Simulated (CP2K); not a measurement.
# Methylcyclopropane: bond lengths and angles

Methylcyclopropane (C₄H₈), its geometry optimised with PBE in CP2K. Hydrogen atoms carry no label.

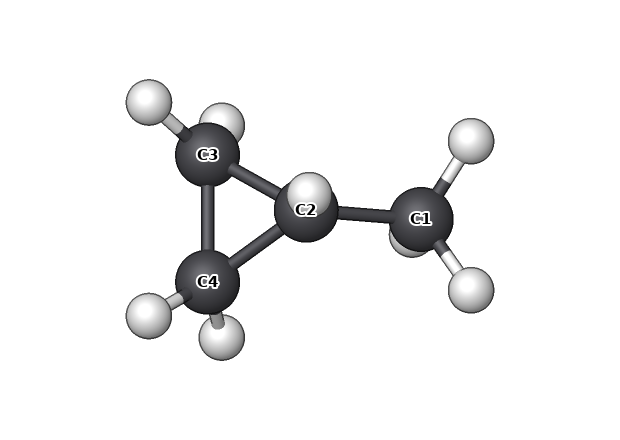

The atoms other than hydrogen don't lie in one plane. All four bonds without hydrogen measure 1.513 Å.

| bond | length (Å) |
| --- | --- |
| C1–C2 | 1.512 |
| C2–C3 | 1.512 |
| C2–C4 | 1.512 |
| C3–C4 | 1.516 |

| angle | degrees |
| --- | --- |
| C1–C2–C3 | 120.6 |
| C1–C2–C4 | 120.6 |
| C3–C2–C4 | 60.1 |
| C2–C3–C4 | 59.9 |
| C2–C4–C3 | 59.9 |

The run (CP2K, relaxation, PBE, C4H8, 12 atoms, basis TZV2P-MOLOPT) took 87 s on 2 threads of AMD EPYC 7B13 (Zen 3), shared host.
